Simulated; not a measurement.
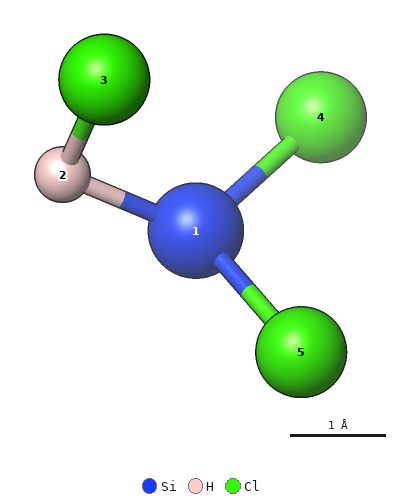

The structure as given in the input (ball-and-stick view, seen at a tilt; atoms are numbered from 1 in the order of the input). Bond lengths as drawn: Cl–H 1.61 Å, Cl–Si 2.05 Å and H–Si 1.61 Å.

Molecular dynamics of SiHCl₃ (part 1 of 3)

- system: SiHCl₃
- method: RKS BHLYP-D4/def2-SVP

It belongs to a series of runs on one base structure; here: dynamics from the highest image of the converged band. Figures and captions count atoms from 1; the log counts them from 0 in places.

Log
```
Engine: dft, x86_64-unknown-linux-gnu
Functional definition: BHLYP
  parameter a = 0.5
  exchange = (1 - a)*b88_x + a*exact_x
  correlation = lyp_c
748 factors; integrals over basis functions are off by at most 2.6e-4 eV
mean field evaluation 1: about -45447.2830 eV, gradient 1.8e1 eV
mean field evaluation 2: about -45446.9532 eV, gradient 2.2e1 eV
mean field evaluation 4: about -45448.3752 eV, gradient 7.6e-1 eV
mean field evaluation 8: about -45448.3775 eV, gradient 6.2e-3 eV
mean field -45448.37752511 eV, -1670.1970680312 hartree, gradient 3.5e-5 eV, S^2 0.000000; 0 other end points of the search recorded, 0 dependent functions left out
the calculation of the forces begins
reference -45448.37767284 eV, -1670.1970734599 hartree; 33, 33 occupied and 44, 44 virtual orbitals, 748 factors
md step     0: t =     0.00 fs  T =   300.0 K  F+E_penalty+E_count = -45448.64941955 eV  E_kin = 0.116334 eV  conserved = -45448.53308555 eV  (25 SCF iters)
these checks for a lower state are left out or cut short: starts, cluster_reference, orbital_swaps, neighbouring_geometries, increment
748 factors; integrals over basis functions are off by at most 2.6e-4 eV
mean field evaluation 16: about -45448.3738 eV, gradient 6.4e-1 eV
mean field -45448.37606498 eV, -1670.1970143724 hartree, gradient 6.0e-5 eV, S^2 0.000000; 0 other end points of the search recorded, 0 dependent functions left out
the calculation of the forces begins
reference -45448.37621278 eV, -1670.1970198039 hartree; 33, 33 occupied and 44, 44 virtual orbitals, 748 factors
md step     1: t =     0.50 fs  T =   297.5 K  F+E_penalty+E_count = -45448.64840093 eV  E_kin = 0.115347 eV  conserved = -45448.53305392 eV  (26 SCF iters)
[... from here on the SCF iterations and repeated set-up lines of each step are left out, up to the last step ...]
md step     2: t =     1.00 fs  T =   291.0 K  F+E_penalty+E_count = -45448.64584792 eV  E_kin = 0.112837 eV  conserved = -45448.53301051 eV  (26 SCF iters)
md step     3: t =     1.50 fs  T =   282.2 K  F+E_penalty+E_count = -45448.64237372 eV  E_kin = 0.109415 eV  conserved = -45448.53295861 eV  (26 SCF iters)
md step     4: t =     2.00 fs  T =   272.9 K  F+E_penalty+E_count = -45448.63873772 eV  E_kin = 0.105836 eV  conserved = -45448.53290160 eV  (26 SCF iters)
md step     5: t =     2.50 fs  T =   265.5 K  F+E_penalty+E_count = -45448.63579287 eV  E_kin = 0.102950 eV  conserved = -45448.53284246 eV  (26 SCF iters)
md step     6: t =     3.00 fs  T =   262.1 K  F+E_penalty+E_count = -45448.63443872 eV  E_kin = 0.101655 eV  conserved = -45448.53278348 eV  (26 SCF iters)
md step     7: t =     3.50 fs  T =   265.2 K  F+E_penalty+E_count = -45448.63558218 eV  E_kin = 0.102855 eV  conserved = -45448.53272733 eV  (26 SCF iters)
md step     8: t =     4.00 fs  T =   277.0 K  F+E_penalty+E_count = -45448.64010079 eV  E_kin = 0.107425 eV  conserved = -45448.53267628 eV  (26 SCF iters)
md step     9: t =     4.50 fs  T =   299.6 K  F+E_penalty+E_count = -45448.64880608 eV  E_kin = 0.116172 eV  conserved = -45448.53263382 eV  (25 SCF iters)
md step    10: t =     5.00 fs  T =   334.7 K  F+E_penalty+E_count = -45448.66239203 eV  E_kin = 0.129786 eV  conserved = -45448.53260579 eV  (25 SCF iters)
md step    11: t =     5.50 fs  T =   383.6 K  F+E_penalty+E_count = -45448.68135296 eV  E_kin = 0.148751 eV  conserved = -45448.53260200 eV  (25 SCF iters)
md step    12: t =     6.00 fs  T =   446.7 K  F+E_penalty+E_count = -45448.70584671 eV  E_kin = 0.173209 eV  conserved = -45448.53263791 eV  (25 SCF iters)
md step    13: t =     6.50 fs  T =   522.8 K  F+E_penalty+E_count = -45448.73547805 eV  E_kin = 0.202741 eV  conserved = -45448.53273736 eV  (25 SCF iters, 3 dispersion substeps)
md step    14: t =     7.00 fs  T =   608.7 K  F+E_penalty+E_count = -45448.76898319 eV  E_kin = 0.236053 eV  conserved = -45448.53293044 eV  (25 SCF iters, 3 dispersion substeps)
md step    15: t =     7.50 fs  T =   697.8 K  F+E_penalty+E_count = -45448.80383588 eV  E_kin = 0.270590 eV  conserved = -45448.53324570 eV  (24 SCF iters, 3 dispersion substeps)
md step    16: t =     8.00 fs  T =   779.3 K  F+E_penalty+E_count = -45448.83590495 eV  E_kin = 0.302214 eV  conserved = -45448.53369113 eV  (24 SCF iters, 3 dispersion substeps)
md step    17: t =     8.50 fs  T =   838.8 K  F+E_penalty+E_count = -45448.85946940 eV  E_kin = 0.325255 eV  conserved = -45448.53421393 eV  (24 SCF iters, 3 dispersion substeps)
md step    18: t =     9.00 fs  T =   860.0 K  F+E_penalty+E_count = -45448.86814808 eV  E_kin = 0.333494 eV  conserved = -45448.53465452 eV  (24 SCF iters, 3 dispersion substeps)
md step    19: t =     9.50 fs  T =   831.9 K  F+E_penalty+E_count = -45448.85734544 eV  E_kin = 0.322606 eV  conserved = -45448.53473977 eV  (23 SCF iters, 3 dispersion substeps)
md step    20: t =    10.00 fs  T =   758.1 K  F+E_penalty+E_count = -45448.82817589 eV  E_kin = 0.293979 eV  conserved = -45448.53419653 eV  (24 SCF iters, 3 dispersion substeps)
md step    21: t =    10.50 fs  T =   665.4 K  F+E_penalty+E_count = -45448.79105646 eV  E_kin = 0.258031 eV  conserved = -45448.53302516 eV  (23 SCF iters, 3 dispersion substeps)
md step    22: t =    11.00 fs  T =   601.7 K  F+E_penalty+E_count = -45448.76505962 eV  E_kin = 0.233320 eV  conserved = -45448.53173923 eV  (23 SCF iters, 3 dispersion substeps)
md step    23: t =    11.50 fs  T =   615.8 K  F+E_penalty+E_count = -45448.76996674 eV  E_kin = 0.238792 eV  conserved = -45448.53117500 eV  (23 SCF iters, 3 dispersion substeps)
md step    24: t =    12.00 fs  T =   728.2 K  F+E_penalty+E_count = -45448.81417921 eV  E_kin = 0.282370 eV  conserved = -45448.53180883 eV  (23 SCF iters, 3 dispersion substeps)
md step    25: t =    12.50 fs  T =   914.9 K  F+E_penalty+E_count = -45448.88806071 eV  E_kin = 0.354779 eV  conserved = -45448.53328190 eV  (23 SCF iters, 3 dispersion substeps)
md step    26: t =    13.00 fs  T =  1120.2 K  F+E_penalty+E_count = -45448.96914017 eV  E_kin = 0.434403 eV  conserved = -45448.53473738 eV  (24 SCF iters, 3 dispersion substeps)
md step    27: t =    13.50 fs  T =  1286.9 K  F+E_penalty+E_count = -45449.03457515 eV  E_kin = 0.499042 eV  conserved = -45448.53553358 eV  (24 SCF iters, 3 dispersion substeps)
md step    28: t =    14.00 fs  T =  1380.6 K  F+E_penalty+E_count = -45449.07093370 eV  E_kin = 0.535377 eV  conserved = -45448.53555673 eV  (24 SCF iters, 3 dispersion substeps)
md step    29: t =    14.50 fs  T =  1396.2 K  F+E_penalty+E_count = -45449.07647154 eV  E_kin = 0.541424 eV  conserved = -45448.53504714 eV  (24 SCF iters, 3 dispersion substeps)
md step    30: t =    15.00 fs  T =  1350.4 K  F+E_penalty+E_count = -45449.05796762 eV  E_kin = 0.523654 eV  conserved = -45448.53431314 eV  (24 SCF iters, 3 dispersion substeps)
md step    31: t =    15.50 fs  T =  1270.3 K  F+E_penalty+E_count = -45449.02617539 eV  E_kin = 0.492597 eV  conserved = -45448.53357843 eV  (24 SCF iters, 3 dispersion substeps)
md step    32: t =    16.00 fs  T =  1184.6 K  F+E_penalty+E_count = -45448.99231049 eV  E_kin = 0.459352 eV  conserved = -45448.53295889 eV  (24 SCF iters, 3 dispersion substeps)
md step    33: t =    16.50 fs  T =  1118.1 K  F+E_penalty+E_count = -45448.96608361 eV  E_kin = 0.433586 eV  conserved = -45448.53249804 eV  (23 SCF iters, 3 dispersion substeps)
md step    34: t =    17.00 fs  T =  1089.9 K  F+E_penalty+E_count = -45448.95485526 eV  E_kin = 0.422649 eV  conserved = -45448.53220632 eV  (23 SCF iters, 3 dispersion substeps)
md step    35: t =    17.50 fs  T =  1112.1 K  F+E_penalty+E_count = -45448.96334559 eV  E_kin = 0.431257 eV  conserved = -45448.53208865 eV  (23 SCF iters, 3 dispersion substeps)
md step    36: t =    18.00 fs  T =  1189.7 K  F+E_penalty+E_count = -45448.99348414 eV  E_kin = 0.461326 eV  conserved = -45448.53215814 eV  (23 SCF iters, 3 dispersion substeps)
md step    37: t =    18.50 fs  T =  1319.7 K  F+E_penalty+E_count = -45449.04418607 eV  E_kin = 0.511748 eV  conserved = -45448.53243792 eV  (23 SCF iters, 3 dispersion substeps)
md step    38: t =    19.00 fs  T =  1490.7 K  F+E_penalty+E_count = -45449.11102361 eV  E_kin = 0.578072 eV  conserved = -45448.53295198 eV  (23 SCF iters, 3 dispersion substeps)
md step    39: t =    19.50 fs  T =  1682.0 K  F+E_penalty+E_count = -45449.18594727 eV  E_kin = 0.652248 eV  conserved = -45448.53369951 eV  (23 SCF iters, 3 dispersion substeps)
md step    40: t =    20.00 fs  T =  1864.1 K  F+E_penalty+E_count = -45449.25745647 eV  E_kin = 0.722848 eV  conserved = -45448.53460878 eV  (25 SCF iters, 3 dispersion substeps)
md step    41: t =    20.50 fs  T =  2002.3 K  F+E_penalty+E_count = -45449.31191542 eV  E_kin = 0.776440 eV  conserved = -45448.53547546 eV  (24 SCF iters, 3 dispersion substeps)
md step    42: t =    21.00 fs  T =  2065.5 K  F+E_penalty+E_count = -45449.33687171 eV  E_kin = 0.800944 eV  conserved = -45448.53592818 eV  (24 SCF iters, 3 dispersion substeps)
md step    43: t =    21.50 fs  T =  2040.2 K  F+E_penalty+E_count = -45449.32669177 eV  E_kin = 0.791163 eV  conserved = -45448.53552885 eV  (24 SCF iters, 3 dispersion substeps)
md step    44: t =    22.00 fs  T =  1946.1 K  F+E_penalty+E_count = -45449.28876020 eV  E_kin = 0.754651 eV  conserved = -45448.53410903 eV  (24 SCF iters, 3 dispersion substeps)
md step    45: t =    22.50 fs  T =  1838.7 K  F+E_penalty+E_count = -45449.24522587 eV  E_kin = 0.713025 eV  conserved = -45448.53220110 eV  (24 SCF iters, 3 dispersion substeps)
md step    46: t =    23.00 fs  T =  1788.7 K  F+E_penalty+E_count = -45449.22459026 eV  E_kin = 0.693611 eV  conserved = -45448.53097951 eV  (24 SCF iters, 3 dispersion substeps)
md step    47: t =    23.50 fs  T =  1839.6 K  F+E_penalty+E_count = -45449.24472828 eV  E_kin = 0.713378 eV  conserved = -45448.53134994 eV  (24 SCF iters, 3 dispersion substeps)
md step    48: t =    24.00 fs  T =  1978.4 K  F+E_penalty+E_count = -45449.30020673 eV  E_kin = 0.767169 eV  conserved = -45448.53303727 eV  (24 SCF iters, 3 dispersion substeps)
md step    49: t =    24.50 fs  T =  2143.6 K  F+E_penalty+E_count = -45449.36613630 eV  E_kin = 0.831260 eV  conserved = -45448.53487670 eV  (24 SCF iters, 3 dispersion substeps)
md step    50: t =    25.00 fs  T =  2266.2 K  F+E_penalty+E_count = -45449.41467696 eV  E_kin = 0.878774 eV  conserved = -45448.53590273 eV  (24 SCF iters, 3 dispersion substeps)
md step    51: t =    25.50 fs  T =  2304.0 K  F+E_penalty+E_count = -45449.42936137 eV  E_kin = 0.893445 eV  conserved = -45448.53591625 eV  (24 SCF iters, 3 dispersion substeps)
md step    52: t =    26.00 fs  T =  2252.6 K  F+E_penalty+E_count = -45449.40877524 eV  E_kin = 0.873524 eV  conserved = -45448.53525089 eV  (25 SCF iters, 3 dispersion substeps)
md step    53: t =    26.50 fs  T =  2134.9 K  F+E_penalty+E_count = -45449.36219335 eV  E_kin = 0.827856 eV  conserved = -45448.53433720 eV  (24 SCF iters, 3 dispersion substeps)
md step    54: t =    27.00 fs  T =  1985.1 K  F+E_penalty+E_count = -45449.30327145 eV  E_kin = 0.769800 eV  conserved = -45448.53347184 eV  (24 SCF iters, 3 dispersion substeps)
md step    55: t =    27.50 fs  T =  1837.7 K  F+E_penalty+E_count = -45449.24539808 eV  E_kin = 0.712605 eV  conserved = -45448.53279306 eV  (24 SCF iters, 3 dispersion substeps)
md step    56: t =    28.00 fs  T =  1720.0 K  F+E_penalty+E_count = -45449.19933527 eV  E_kin = 0.666998 eV  conserved = -45448.53233717 eV  (24 SCF iters, 3 dispersion substeps)
md step    57: t =    28.50 fs  T =  1651.3 K  F+E_penalty+E_count = -45449.17244250 eV  E_kin = 0.640346 eV  conserved = -45448.53209682 eV  (25 SCF iters, 3 dispersion substeps)
md step    58: t =    29.00 fs  T =  1641.6 K  F+E_penalty+E_count = -45449.16864048 eV  E_kin = 0.636582 eV  conserved = -45448.53205889 eV  (23 SCF iters, 3 dispersion substeps)
md step    59: t =    29.50 fs  T =  1692.5 K  F+E_penalty+E_count = -45449.18853910 eV  E_kin = 0.656317 eV  conserved = -45448.53222180 eV  (24 SCF iters, 3 dispersion substeps)
md step    60: t =    30.00 fs  T =  1797.0 K  F+E_penalty+E_count = -45449.22945067 eV  E_kin = 0.696852 eV  conserved = -45448.53259850 eV  (24 SCF iters, 3 dispersion substeps)
md step    61: t =    30.50 fs  T =  1939.3 K  F+E_penalty+E_count = -45449.28524537 eV  E_kin = 0.752040 eV  conserved = -45448.53320510 eV  (24 SCF iters, 3 dispersion substeps)
md step    62: t =    31.00 fs  T =  2094.5 K  F+E_penalty+E_count = -45449.34623508 eV  E_kin = 0.812205 eV  conserved = -45448.53403033 eV  (24 SCF iters, 3 dispersion substeps)
md step    63: t =    31.50 fs  T =  2229.6 K  F+E_penalty+E_count = -45449.39955987 eV  E_kin = 0.864578 eV  conserved = -45448.53498143 eV  (24 SCF iters, 3 dispersion substeps)
md step    64: t =    32.00 fs  T =  2308.2 K  F+E_penalty+E_count = -45449.43088321 eV  E_kin = 0.895067 eV  conserved = -45448.53581572 eV  (24 SCF iters, 3 dispersion substeps)
md step    65: t =    32.50 fs  T =  2300.8 K  F+E_penalty+E_count = -45449.42832333 eV  E_kin = 0.892206 eV  conserved = -45448.53611705 eV  (24 SCF iters, 3 dispersion substeps)
md step    66: t =    33.00 fs  T =  2200.5 K  F+E_penalty+E_count = -45449.38873436 eV  E_kin = 0.853293 eV  conserved = -45448.53544098 eV  (24 SCF iters, 3 dispersion substeps)
md step    67: t =    33.50 fs  T =  2037.6 K  F+E_penalty+E_count = -45449.32386991 eV  E_kin = 0.790145 eV  conserved = -45448.53372461 eV  (25 SCF iters, 3 dispersion substeps)
md step    68: t =    34.00 fs  T =  1879.3 K  F+E_penalty+E_count = -45449.26044848 eV  E_kin = 0.728740 eV  conserved = -45448.53170875 eV  (24 SCF iters, 3 dispersion substeps)
md step    69: t =    34.50 fs  T =  1800.0 K  F+E_penalty+E_count = -45449.22868643 eV  E_kin = 0.697992 eV  conserved = -45448.53069483 eV  (30 SCF iters, 3 dispersion substeps)
md step    70: t =    35.00 fs  T =  1836.3 K  F+E_penalty+E_count = -45449.24353529 eV  E_kin = 0.712098 eV  conserved = -45448.53143682 eV  (30 SCF iters, 3 dispersion substeps)
md step    71: t =    35.50 fs  T =  1961.7 K  F+E_penalty+E_count = -45449.29407877 eV  E_kin = 0.760724 eV  conserved = -45448.53335515 eV  (30 SCF iters, 3 dispersion substeps)
md step    72: t =    36.00 fs  T =  2105.5 K  F+E_penalty+E_count = -45449.35162667 eV  E_kin = 0.816475 eV  conserved = -45448.53515141 eV  (29 SCF iters, 3 dispersion substeps)
md step    73: t =    36.50 fs  T =  2198.0 K  F+E_penalty+E_count = -45449.38831784 eV  E_kin = 0.852349 eV  conserved = -45448.53596849 eV  (30 SCF iters, 3 dispersion substeps)
md step    74: t =    37.00 fs  T =  2203.4 K  F+E_penalty+E_count = -45449.39020072 eV  E_kin = 0.854428 eV  conserved = -45448.53577277 eV  (30 SCF iters, 3 dispersion substeps)
md step    75: t =    37.50 fs  T =  2124.0 K  F+E_penalty+E_count = -45449.35863401 eV  E_kin = 0.823651 eV  conserved = -45448.53498293 eV  (29 SCF iters, 3 dispersion substeps)
md step    76: t =    38.00 fs  T =  1987.2 K  F+E_penalty+E_count = -45449.30460850 eV  E_kin = 0.770577 eV  conserved = -45448.53403112 eV  (29 SCF iters, 3 dispersion substeps)
md step    77: t =    38.50 fs  T =  1828.6 K  F+E_penalty+E_count = -45449.24228994 eV  E_kin = 0.709106 eV  conserved = -45448.53318427 eV  (24 SCF iters, 3 dispersion substeps)
md step    78: t =    39.00 fs  T =  1681.9 K  F+E_penalty+E_count = -45449.18474146 eV  E_kin = 0.652189 eV  conserved = -45448.53255283 eV  (30 SCF iters, 3 dispersion substeps)
md step    79: t =    39.50 fs  T =  1572.5 K  F+E_penalty+E_count = -45449.14195854 eV  E_kin = 0.609803 eV  conserved = -45448.53215581 eV  (30 SCF iters, 3 dispersion substeps)
md step    80: t =    40.00 fs  T =  1517.2 K  F+E_penalty+E_count = -45449.12034810 eV  E_kin = 0.588356 eV  conserved = -45448.53199245 eV  (30 SCF iters, 3 dispersion substeps)
md step    81: t =    40.50 fs  T =  1523.3 K  F+E_penalty+E_count = -45449.12272560 eV  E_kin = 0.590696 eV  conserved = -45448.53202996 eV  (30 SCF iters, 3 dispersion substeps)
md step    82: t =    41.00 fs  T =  1589.0 K  F+E_penalty+E_count = -45449.14848332 eV  E_kin = 0.616199 eV  conserved = -45448.53228404 eV  (30 SCF iters, 3 dispersion substeps)
md step    83: t =    41.50 fs  T =  1703.9 K  F+E_penalty+E_count = -45449.19349159 eV  E_kin = 0.660720 eV  conserved = -45448.53277207 eV  (30 SCF iters, 3 dispersion substeps)
md step    84: t =    42.00 fs  T =  1847.5 K  F+E_penalty+E_count = -45449.24993985 eV  E_kin = 0.716435 eV  conserved = -45448.53350446 eV  (30 SCF iters, 3 dispersion substeps)
md step    85: t =    42.50 fs  T =  1990.6 K  F+E_penalty+E_count = -45449.30636555 eV  E_kin = 0.771924 eV  conserved = -45448.53444190 eV  (29 SCF iters, 3 dispersion substeps)
md step    86: t =    43.00 fs  T =  2096.8 K  F+E_penalty+E_count = -45449.34854242 eV  E_kin = 0.813116 eV  conserved = -45448.53542653 eV  (30 SCF iters, 3 dispersion substeps)
md step    87: t =    43.50 fs  T =  2130.3 K  F+E_penalty+E_count = -45449.36221541 eV  E_kin = 0.826099 eV  conserved = -45448.53611676 eV  (29 SCF iters, 3 dispersion substeps)
md step    88: t =    44.00 fs  T =  2069.4 K  F+E_penalty+E_count = -45449.33848363 eV  E_kin = 0.802463 eV  conserved = -45448.53602109 eV  (30 SCF iters, 3 dispersion substeps)
md step    89: t =    44.50 fs  T =  1924.3 K  F+E_penalty+E_count = -45449.28098308 eV  E_kin = 0.746201 eV  conserved = -45448.53478220 eV  (30 SCF iters, 3 dispersion substeps)
md step    90: t =    45.00 fs  T =  1747.7 K  F+E_penalty+E_count = -45449.21040454 eV  E_kin = 0.677710 eV  conserved = -45448.53269443 eV  (30 SCF iters, 3 dispersion substeps)
md step    91: t =    45.50 fs  T =  1620.0 K  F+E_penalty+E_count = -45449.15912816 eV  E_kin = 0.628203 eV  conserved = -45448.53092528 eV  (30 SCF iters, 3 dispersion substeps)
md step    92: t =    46.00 fs  T =  1606.6 K  F+E_penalty+E_count = -45449.15375410 eV  E_kin = 0.623003 eV  conserved = -45448.53075151 eV  (30 SCF iters, 3 dispersion substeps)
md step    93: t =    46.50 fs  T =  1713.8 K  F+E_penalty+E_count = -45449.19687542 eV  E_kin = 0.664572 eV  conserved = -45448.53230331 eV  (30 SCF iters, 3 dispersion substeps)
```

Cost: the BHLYP-D4/def2-SVP dynamics run behind this (5 atoms in its input) took 9.3 min on one thread of Intel Xeon Platinum 8488C (Sapphire Rapids), with a peak memory of 0.17 GiB. Launch command: `dft run input.yaml --threads 1 --pin off --max-ram 2048MiB --backend cpu --events-out ev --progress --plain --runs-dir out`. The host was shared with other jobs. The program was a development build.
